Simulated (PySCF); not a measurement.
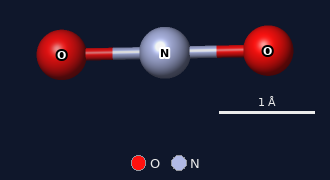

*The structure as given in the input (ball-and-stick view, seen at a tilt).*

Bond lengths as drawn: N–O 1.09 Å.

Geometry relaxation, with input and output: NO₂ (charge +1)

- system: NO₂ (nitryl ion), charge +1, SMILES O=[N+]=O
- method: MP2/x2c-TZVPall, RHF, sfX2C (PySCF 2.14.0)

The geometry comes from this level: GFN2-xTB.

**Log**
```
converged SCF energy = -203.914254001985
E(RMP2) = -204.586189021861  E_corr = -0.671935019875338
E(SCS-RMP2) = -204.561363019542  E_corr = -0.647109017557004

#|     Arguments passed to driver run_optimizer():      |#
convergence_set           GAU_TIGHT
customengine              <pyscf.geomopt.geometric_solver.PySCFEngine object>
maxiter                   60
----------------------------------------------------------
Custom engine selected.
Bonds will be generated from interatomic distances less than 1.20 times sum of covalent radii
9 internal coordinates being used (instead of 9 Cartesians)
Internal coordinate system (atoms numbered from 1):
Distance 1-2
Distance 2-3
LinearAngleX 1-2-3
LinearAngleY 1-2-3
Translation-X 1-3
Translation-Y 1-3
Translation-Z 1-3
Rotation-A 1-3
Rotation-B 1-3
Rotation-C 1-3
<class 'geometric.internal.Distance'> : 2
<class 'geometric.internal.LinearAngle'> : 2
<class 'geometric.internal.TranslationX'> : 1
<class 'geometric.internal.TranslationY'> : 1
<class 'geometric.internal.TranslationZ'> : 1
<class 'geometric.internal.RotationA'> : 1
<class 'geometric.internal.RotationB'> : 1
<class 'geometric.internal.RotationC'> : 1
> ===== Optimization Info: ====
> Job type: Energy minimization
> Maximum number of optimization cycles: 60
> Initial / maximum trust radius (Angstrom): 0.100 / 0.300
> Convergence Criteria:
> Will converge when all 5 criteria are reached:
>  |Delta-E| < 1.00e-06
>  RMS-Grad  < 1.00e-05
>  Max-Grad  < 1.50e-05
>  RMS-Disp  < 4.00e-05
>  Max-Disp  < 6.00e-05
> === End Optimization Info ===

Geometry optimization cycle 1
Cartesian coordinates (Angstrom)
 Atom        New coordinates             dX        dY        dZ
   O  -0.563200   0.911190  -0.206000    0.000000  0.000000  0.000000
   N  -0.000010  -0.000010   0.000000    0.000000  0.000000  0.000000
   O   0.563210  -0.911180   0.206000    0.000000  0.000000  0.000000

WARN: Mole.unit (angstrom) is changed to Bohr

converged SCF energy = -203.914254001985
E(RMP2_Scanner) = -204.586189032967  E_corr = -0.671935030981387
E(SCS-RMP2_Scanner) = -204.5613630299  E_corr = -0.647109027914381
--------------- RMP2_Scanner gradients ---------------
         x                y                z
0 O     0.0562358855    -0.0909787914     0.0205686578
1 N     0.0000119700    -0.0000249936     0.0000051645
2 O    -0.0562478555     0.0910037850    -0.0205738223
----------------------------------------------
cycle 1: E = -204.586189033  dE = -204.586  norm(grad) = 0.15405
Step    0 : Gradient = 8.894e-02/1.089e-01 (rms/max) Energy = -204.5861890330
Hessian Eigenvalues: 5.00000e-02 5.00000e-02 5.00000e-02 ... 2.50000e-01 1.86300e+00 1.86310e+00

Geometry optimization cycle 2
Cartesian coordinates (Angstrom)
 Atom        New coordinates             dX        dY        dZ
   O  -0.579179   0.937031  -0.211843   -0.015979  0.025841 -0.005843
   N  -0.000002  -0.000003   0.000000    0.000008  0.000007  0.000000
   O   0.579181  -0.937029   0.211843    0.015971 -0.025849  0.005843
converged SCF energy = -203.905110110911
E(RMP2_Scanner) = -204.594204339484  E_corr = -0.68909422857264
E(SCS-RMP2_Scanner) = -204.568269046888  E_corr = -0.663158935977382
--------------- RMP2_Scanner gradients ---------------
         x                y                z
0 O     0.0161369092    -0.0261060525     0.0059021359
1 N     0.0000030966    -0.0000073192     0.0000014553
2 O    -0.0161400058     0.0261133717    -0.0059035911
----------------------------------------------
cycle 2: E = -204.594204339  dE = -0.00801531  norm(grad) = 0.0442043
Step    1 : Displace = 2.526e-02/3.094e-02 (rms/max) Trust = 1.000e-01 (=) Grad = 2.552e-02/3.126e-02 (rms/max) E (change) = -204.5942043395 (-8.015e-03) Quality = 1.258
Hessian Eigenvalues: 5.00000e-02 5.00000e-02 5.00000e-02 ... 2.50000e-01 1.32845e+00 1.86305e+00

Geometry optimization cycle 3
Cartesian coordinates (Angstrom)
 Atom        New coordinates             dX        dY        dZ
   O  -0.585608   0.947431  -0.214194   -0.006430  0.010399 -0.002351
   N  -0.000000  -0.000000   0.000000    0.000002  0.000002 -0.000000
   O   0.585609  -0.947430   0.214194    0.006427 -0.010402  0.002351
converged SCF energy = -203.89896264307
E(RMP2_Scanner) = -204.595045344296  E_corr = -0.696082701225508
E(SCS-RMP2_Scanner) = -204.568645810723  E_corr = -0.669683167652986
--------------- RMP2_Scanner gradients ---------------
         x                y                z
0 O     0.0025354839    -0.0041019254     0.0009273709
1 N     0.0000018962    -0.0000033165     0.0000007283
2 O    -0.0025373802     0.0041052419    -0.0009280992
----------------------------------------------
cycle 3: E = -204.595045344  dE = -0.000841005  norm(grad) = 0.00694746
Step    2 : Displace = 1.017e-02/1.245e-02 (rms/max) Trust = 1.414e-01 (+) Grad = 4.011e-03/4.915e-03 (rms/max) E (change) = -204.5950453443 (-8.410e-04) Quality = 1.144
Hessian Eigenvalues: 5.00000e-02 5.00000e-02 5.00000e-02 ... 2.50000e-01 1.11966e+00 1.86305e+00

Geometry optimization cycle 4
Cartesian coordinates (Angstrom)
 Atom        New coordinates             dX        dY        dZ
   O  -0.586807   0.949370  -0.214633   -0.001199  0.001939 -0.000438
   N  -0.000000   0.000000  -0.000000    0.000000  0.000001 -0.000000
   O   0.586807  -0.949370   0.214633    0.001199 -0.001940  0.000439
converged SCF energy = -203.897678946536
E(RMP2_Scanner) = -204.595068060647  E_corr = -0.697389114111251
E(SCS-RMP2_Scanner) = -204.568581016883  E_corr = -0.670902070347481
--------------- RMP2_Scanner gradients ---------------
         x                y                z
0 O     0.0001434061    -0.0002320364     0.0000524564
1 N     0.0000003121    -0.0000004531     0.0000001069
2 O    -0.0001437182     0.0002324896    -0.0000525633
----------------------------------------------
cycle 4: E = -204.595068061  dE = -2.27164e-05  norm(grad) = 0.000393227
Step    3 : Displace = 1.896e-03/2.322e-03 (rms/max) Trust = 2.000e-01 (+) Grad = 2.270e-04/2.783e-04 (rms/max) E (change) = -204.5950680606 (-2.272e-05) Quality = 1.054
Hessian Eigenvalues: 5.00000e-02 5.00000e-02 5.00000e-02 ... 2.50000e-01 1.05629e+00 1.86305e+00

Geometry optimization cycle 5
Cartesian coordinates (Angstrom)
 Atom        New coordinates             dX        dY        dZ
   O  -0.586879   0.949486  -0.214659   -0.000072  0.000116 -0.000026
   N  -0.000000   0.000000  -0.000000   -0.000000  0.000000 -0.000000
   O   0.586879  -0.949486   0.214659    0.000072 -0.000116  0.000026
converged SCF energy = -203.897600616025
E(RMP2_Scanner) = -204.59506822511  E_corr = -0.697467609084819
E(SCS-RMP2_Scanner) = -204.568575918297  E_corr = -0.670975302271662
--------------- RMP2_Scanner gradients ---------------
         x                y                z
0 O     0.0000015193    -0.0000024707     0.0000005575
1 N    -0.0000004520     0.0000007568    -0.0000001689
2 O    -0.0000010673     0.0000017139    -0.0000003886
----------------------------------------------
cycle 5: E = -204.595068225  dE = -1.64463e-07  norm(grad) = 3.70902e-06
Step    4 : Displace = 1.137e-04/1.393e-04 (rms/max) Trust = 2.828e-01 (+) Grad = 2.141e-06/2.954e-06 (rms/max) E (change) = -204.5950682251 (-1.645e-07) Quality = 2.247
Hessian Eigenvalues: 5.00000e-02 5.00000e-02 5.00000e-02 ... 2.50000e-01 1.04677e+00 1.86306e+00

Geometry optimization cycle 6
Cartesian coordinates (Angstrom)
 Atom        New coordinates             dX        dY        dZ
   O  -0.586880   0.949487  -0.214659   -0.000001  0.000001 -0.000000
   N  -0.000000   0.000000  -0.000000    0.000000 -0.000000  0.000000
   O   0.586880  -0.949487   0.214659    0.000001 -0.000001  0.000000
converged SCF energy = -203.897599903104
E(RMP2_Scanner) = -204.595068195953  E_corr = -0.697468292849186
E(SCS-RMP2_Scanner) = -204.568575842266  E_corr = -0.670975939162386
--------------- RMP2_Scanner gradients ---------------
         x                y                z
0 O     0.0000008599    -0.0000013943     0.0000003149
1 N    -0.0000012559     0.0000020381    -0.0000004602
2 O     0.0000003960    -0.0000006438     0.0000001453
----------------------------------------------
cycle 6: E = -204.595068196  dE = 2.91566e-08  norm(grad) = 3.05256e-06
```

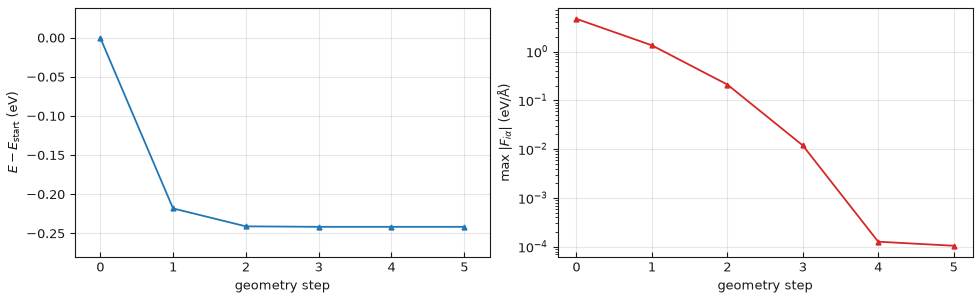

*Progress of the relaxation, step by step (steps are counted from 0).*

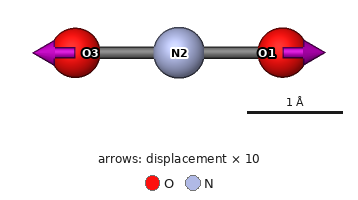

*The starting structure with the displacements as pink arrows, magnified 10 times (ball-and-stick view, seen on its broad side). The two geometries are laid on each other by the best rigid fit.*

Over 5 geometry steps the energy falls by 0.242 eV. The largest force component goes from 4.7 to 0.00011 eV/Å. The largest moves after the best rigid fit, 0.046 Å, are those of O1 and O3. N stays in place. Among the contacts that change: N2–O3 1.091 → 1.137 Å. (Atoms are counted from 1 in the order of the input.)

```
Step    5 : Displace = 1.036e-06/1.309e-06 (rms/max) Trust = 3.000e-01 (+) Grad = 1.762e-06/2.438e-06 (rms/max) E (change) = -204.5950681960 (+2.916e-08) Quality = -4776.507
Hessian Eigenvalues: 5.00000e-02 5.00000e-02 5.00000e-02 ... 2.50000e-01 1.04677e+00 1.86306e+00
Converged! =D

converged: True
O          -0.58687976        0.94948736       -0.21465937
N          -0.00000007        0.00000013       -0.00000003
O           0.58687982       -0.94948749        0.21465940
converged SCF energy = -203.897599903108
E(RMP2) = -204.595068094679  E_corr = -0.697468191571437
E(SCS-RMP2) = -204.568575747296  E_corr = -0.67097584418863
E = -204.5950680947 Eh
```

**Trajectory as extended XYZ (Å, eV, eV/Å), 6 frames, from step=0 to step=5**
```
3
Properties=species:S:1:pos:R:3:forces:R:3 step=0 energy=-5567.07381
O    -0.5632    0.9112   -0.2060   -2.8918   4.6783  -1.0577
N     0.0000    0.0000    0.0000   -0.0006   0.0013  -0.0003
O     0.5632   -0.9112    0.2060    2.8924  -4.6796   1.0579
3
Properties=species:S:1:pos:R:3:forces:R:3 step=1 energy=-5567.29192
O    -0.5792    0.9370   -0.2118   -0.8298   1.3424  -0.3035
N     0.0000    0.0000    0.0000   -0.0002   0.0004  -0.0001
O     0.5792   -0.9370    0.2118    0.8300  -1.3428   0.3036
3
Properties=species:S:1:pos:R:3:forces:R:3 step=2 energy=-5567.31480
O    -0.5856    0.9474   -0.2142   -0.1304   0.2109  -0.0477
N     0.0000    0.0000    0.0000   -0.0001   0.0002   0.0000
O     0.5856   -0.9474    0.2142    0.1305  -0.2111   0.0477
3
Properties=species:S:1:pos:R:3:forces:R:3 step=3 energy=-5567.31542
O    -0.5868    0.9494   -0.2146   -0.0074   0.0119  -0.0027
N     0.0000    0.0000    0.0000    0.0000   0.0000   0.0000
O     0.5868   -0.9494    0.2146    0.0074  -0.0120   0.0027
3
Properties=species:S:1:pos:R:3:forces:R:3 step=4 energy=-5567.31543
O    -0.5869    0.9495   -0.2147   -0.0001   0.0001   0.0000
N     0.0000    0.0000    0.0000    0.0000   0.0000   0.0000
O     0.5869   -0.9495    0.2147    0.0001  -0.0001   0.0000
3
Properties=species:S:1:pos:R:3:forces:R:3 step=5 energy=-5567.31542
O    -0.5869    0.9495   -0.2147    0.0000   0.0001   0.0000
N     0.0000    0.0000    0.0000    0.0001  -0.0001   0.0000
O     0.5869   -0.9495    0.2147    0.0000   0.0000   0.0000
```

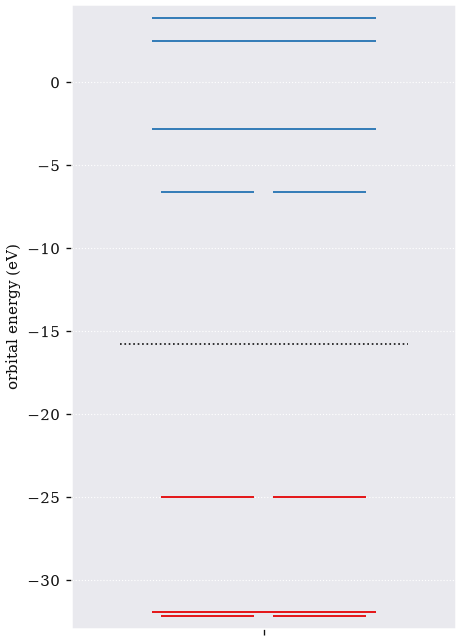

*Orbital energies near the frontier (SCF reference); the dotted line parts filled from empty levels, and levels within 0.02 eV of each other stand side by side.*

Highest filled −24.97 eV, lowest empty −6.60 eV, 18.37 eV apart.

This output came from the following input.

**Input (job.py)**
```python
from pyscf import gto, scf, mp
from pyscf.geomopt.geometric_solver import kernel as optimise

molecule = gto.M(
    atom='input.xyz',
    spin=0,
    charge=1,
    max_memory=1860,
    basis='x2c-tzvpall',
    verbose=3,
)

calc0 = scf.RHF(molecule)
calc0 = calc0.x2c()
calc0.conv_tol = 1e-10
calc0.kernel()
if not calc0.converged:
    calc0 = calc0.newton().run(calc0.mo_coeff, calc0.mo_occ)
pt = mp.MP2(calc0, frozen=3).run()
converged, mol_eq = optimise(pt, maxsteps=60, convergence_set='GAU_TIGHT')
print('converged:', converged)
print(mol_eq.tostring())

calc0.reset(mol_eq)
molecule = mol_eq
calc0.kernel()
if not calc0.converged:
    calc0 = calc0.newton().run(calc0.mo_coeff, calc0.mo_occ)
pt = mp.MP2(calc0, frozen=3).run()
e_final = pt.e_tot
print('E = %.10f Eh' % e_final)
```

**File input.xyz**
```
3
NO2
O     -0.563200     0.911190    -0.206000
N     -0.000010    -0.000010     0.000000
O      0.563210    -0.911180     0.206000
```

Launched with:
```bash
OMP_NUM_THREADS=1 python job.py
```

**Key numbers**

```tsv
quantity	value
outcome	converged
total energy	−204.595068 hartree
SCF energy	−203.897600 hartree
correlation energy	−0.697468 hartree
basis functions	93
HOMO of the SCF reference	−24.97 eV
LUMO of the SCF reference	−6.60 eV
hardware	1 thread of AMD EPYC (Zen 3), 176 GiB of memory available, shared host
wall time	99 s
peak memory	0.98 GiB
```
